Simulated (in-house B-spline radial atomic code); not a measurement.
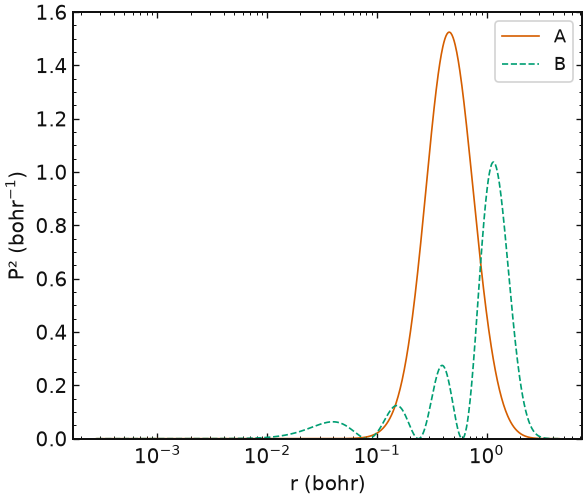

The Hf⁴⁺ ion; electrons: [Xe] 4f14. All numbers are computed, not measured: scalar-relativistic (spin-free one-electron X2C) LDA (Slater, PW92), spin-polarised, spherical fractional occupations, Fermi nucleus, basis-set limit (an in-house B-spline radial code). Radial functions and radii carry no picture-change correction.

The plot shows the radial probability densities P² of 4f and 5p.

Q: Which curve belongs to which orbital?

Answer: A is 4f; B is 5p. 4f: outer maximum at 0.454 bohr, ⟨r⟩ = 0.669 bohr, 0 nodes, eigenvalue −58.3 eV; 5p: outer maximum at 1.15 bohr, ⟨r⟩ = 1.30 bohr, 3 nodes, eigenvalue −76.1 eV.

Run time: the calculation behind this needed 0.2 s on one thread (processor not recorded).
